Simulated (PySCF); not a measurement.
**C2H5Al (SMILES C=[CH][AlH2]): levels of theory compared**

We compute a comparison of 5 runs (HF/cc-pVDZ, BP86/STO-3G, B3LYP/6-31G*, PBE0/def2-SVP, PBE/cc-pVTZ) of C2H5Al. 

The calculation is run with PySCF 2.14.0.

### Step 1. Starting point

The species is C2H5Al (8 atoms), meant as a singlet with charge 0. As SMILES, `C=[CH][AlH2]`. Geometry: relaxed at PBE0-D4/def2-TZVP. This is one conformer, not always the lowest.

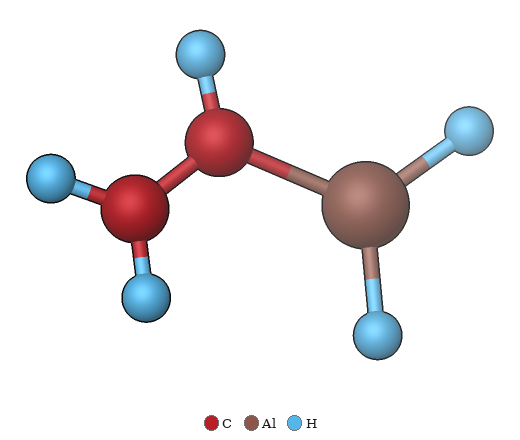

Viewed from a chosen angle; carbon red, aluminium brown, hydrogen blue.

### Step 2. Energy and gradient at HF/cc-pVDZ (run 1)

Input file input.py:

```python
from pyscf import gto

mol = gto.M(
    atom='''
C     -1.946229     1.566961    -0.674632
C      0.376055     1.230212     0.260971
Al     1.758957    -2.152965     0.495108
H     -3.093293    -0.016252    -1.314305
H     -2.825141     3.419081    -0.853967
H      1.390083     2.921706     0.855479
H      4.505107    -2.679443     1.583024
H      0.008315    -4.397393    -0.457125
''',
    unit='bohr',
    max_memory=1860,
    basis='cc-pvdz',
    verbose=3,
    spin=0,
)

myscf = mol.RHF()
myscf.conv_tol = 1e-10
myscf.kernel()
if not myscf.converged:
    myscf = myscf.newton().run(myscf.mo_coeff, myscf.mo_occ)

etot = myscf.e_tot
print(f'total energy: {etot:.8f} hartree')
grad = myscf.nuc_grad_method().kernel()
dip = myscf.dip_moment()
pop, q = myscf.mulliken_pop()
```

Command:

```
$ OMP_NUM_THREADS=1 python input.py
```

Log:

```text
converged SCF energy = -320.52837789421
total energy: -320.52837789 hartree
[... 8 lines left out ...]
Dipole moment(X, Y, Z, Debye): -0.46507,  0.76113, -0.11816
[... 80 lines left out ...]
charge of    7H =     -0.18327
```

Wall time 12 s (1 thread of Intel Xeon at 2.50GHz (Skylake/Cascade Lake), shared host); peak memory 0.14 GiB.

### Step 3. Energy and gradient at BP86/STO-3G (run 2)

Input file calc.py:

```python
import pyscf.grad
from pyscf import gto, dft

molecule = gto.M(
    atom='''
C     -1.029900     0.829200    -0.357000
C      0.199000     0.651000     0.138100
Al     0.930800    -1.139300     0.262000
H     -1.636900    -0.008600    -0.695500
H     -1.495000     1.809300    -0.451900
H      0.735600     1.546100     0.452700
H      2.384000    -1.417900     0.837700
H      0.004400    -2.327000    -0.241900
''',
    max_memory=1860,
    basis='sto-3g',
    charge=0,
    verbose=4,
    spin=0,
)

mf = dft.RKS(molecule, xc='bp86')
mf.grids.level = 5
mf.conv_tol = 1e-10
mf.kernel()
if not mf.converged:
    mf = mf.newton().run(mf.mo_coeff, mf.mo_occ)

etot = mf.e_tot
print('E(%s) = %.9f' % ('BP86', etot))
grad = mf.Gradients().kernel()
mf.analyze()
```

Command:

```
$ OMP_NUM_THREADS=1 python calc.py
```

Log:

```text
PySCF version 2.14.0

[... 91 lines left out ...]
Nuclear Repulsion Energy =              84.079719589572036
[... 3 lines left out ...]
DFT Exchange-Correlation Energy =      -31.439250515268320
[... 5 lines left out ...]
MO #4   energy= -3.74934364125748  occ= 2
[... 3 lines left out ...]
MO #8   energy= -0.620811951308858 occ= 2
[... 3 lines left out ...]
MO #12  energy= -0.268648170016459 occ= 2
[... 3 lines left out ...]
MO #16  energy= 0.0601528091751762 occ= 0
[... 3 lines left out ...]
MO #20  energy= 0.389916330389558  occ= 0
[... 3 lines left out ...]
MO #24  energy= 0.668366072935518  occ= 0
[... 35 lines left out ...]
Dipole moment(X, Y, Z, Debye):  0.20348, -0.03419,  0.08026
```

Run time: 20 s. Hardware: 1 thread of Intel Xeon at 2.50GHz (Skylake/Cascade Lake), shared host; peak memory 0.32 GiB.

Run 3 isn't shown in full; the table further down has it.

### Step 4. Energy and forces at PBE0/def2-SVP (run 4)

Input file input.py:

```python
# C=[CH][AlH2]
from pyscf import gto, dft

mol = gto.Mole()
mol.atom = '''
C       -1.029900       0.829200      -0.357000
C        0.199000       0.651000       0.138100
Al       0.930800      -1.139300       0.262000
H       -1.636900      -0.008600      -0.695500
H       -1.495000       1.809300      -0.451900
H        0.735600       1.546100       0.452700
H        2.384000      -1.417900       0.837700
H        0.004400      -2.327000      -0.241900
'''
mol.max_memory = 1860
mol.basis = 'def2-svp'
mol.verbose = 3
mol.build()

mf = dft.RKS(mol, xc='pbe0')
mf.grids.level = 5
mf.conv_tol = 1e-10
mf.kernel()
if not mf.converged:
    mf = mf.newton().run(mf.mo_coeff, mf.mo_occ)

e_final = mf.e_tot
print('E(%s) = %.9f' % ('PBE0', e_final))
grad = mf.nuc_grad_method().kernel()
dip = mf.dip_moment()
pop, q = mf.mulliken_pop()
```

Command:

```
$ OMP_NUM_THREADS=1 python input.py
```

Log:

```text
converged SCF energy = -321.247644885507
[... 9 lines left out ...]
Dipole moment(X, Y, Z, Debye): -0.46593,  0.77192, -0.11738
[... 80 lines left out ...]
charge of    7H =     -0.18041
```

Run time: 49 s. Hardware: 1 thread of Intel Xeon at 2.50GHz (Skylake/Cascade Lake), shared host; peak memory 0.71 GiB.

### Step 5. Energy and gradient at PBE/cc-pVTZ (run 5)

Input file run.py:

```python
import pyscf.grad
from pyscf import gto, dft

mol = gto.M(
    atom='''
C     -1.029900     0.829200    -0.357000
C      0.199000     0.651000     0.138100
Al     0.930800    -1.139300     0.262000
H     -1.636900    -0.008600    -0.695500
H     -1.495000     1.809300    -0.451900
H      0.735600     1.546100     0.452700
H      2.384000    -1.417900     0.837700
H      0.004400    -2.327000    -0.241900
''',
    verbose=4,
    basis='cc-pvtz',
    spin=0,
    max_memory=1860,
    charge=0,
)

calc0 = dft.RKS(mol)
calc0.xc = 'pbe'
calc0.grids.level = 5
calc0.conv_tol = 1e-10
calc0.kernel()
if not calc0.converged:
    calc0 = calc0.newton().run(calc0.mo_coeff, calc0.mo_occ)

e_final = calc0.e_tot
print('E = %.10f Eh' % e_final)
grad = calc0.Gradients().kernel()
dip = calc0.dip_moment()
pop, q = calc0.mulliken_pop()
```

Command:

```
$ OMP_NUM_THREADS=1 python run.py
```

Log:

```text
PySCF version 2.14.0

[... 79 lines left out ...]
converged SCF energy = -321.380971843694
[... 13 lines left out ...]
Dipole moment(X, Y, Z, Debye): -0.43630,  0.82950, -0.09893
[... 173 lines left out ...]
charge of    7H =     -0.10213
```

It took 3.3 min on 1 thread of Intel Xeon at 2.50GHz (Skylake/Cascade Lake), shared host; peak memory 2.1 GiB.

### Step 6. Overview of the runs

| run | level | integration grid | Cartesian functions | energy (Eh) | dipole moment (D) | HOMO energy (eV) | LUMO energy (eV) | wall time |
| --- | --- | --- | --- | --- | --- | --- | --- | --- |
| 1 | HF/cc-pVDZ | – | no | -320.528378 | 0.90 | -10.32 | 1.28 | 12 s |
| 2 | BP86/STO-3G | 5 | no | -317.730971 | 0.22 | -4.46 | 1.64 | 20 s |
| 3 | B3LYP/6-31G* (Cartesian functions) | 5 | yes | -321.611103 | 1.00 | -7.63 | -1.70 | 34 s |
| 4 | PBE0/def2-SVP | 5 | no | -321.247645 | 0.91 | -8.08 | -1.62 | 49 s |
| 5 | PBE/cc-pVTZ | 5 | no | -321.380972 | 0.94 | -6.78 | -2.48 | 3.3 min |

### Step 7. What came out

| quantity | value |
| --- | --- |
| run 5: total energy | -321.38097 Eh |
| run 5: dipole moment | 0.94 D |
| run 5: HOMO energy | -6.78 eV |
| run 5: LUMO energy | -2.48 eV |
| run 5: HOMO–LUMO gap | 4.31 eV |
| run 5: largest force on an atom | 0.318 eV/Å |

What this shows: The dipole moment runs from 0.22 D (BP86/STO-3G) to 1.00 D (B3LYP/6-31G*). The two ends differ in method and basis. The HOMO–LUMO gap runs from 4.31 eV (PBE/cc-pVTZ) to 11.60 eV (HF/cc-pVDZ). Totals of different functionals can't be ranked against each other. In run 2 the basis is minimal, so dipoles, gaps and forces are rough. All runs together took 5.2 min, the longest 3.3 min.
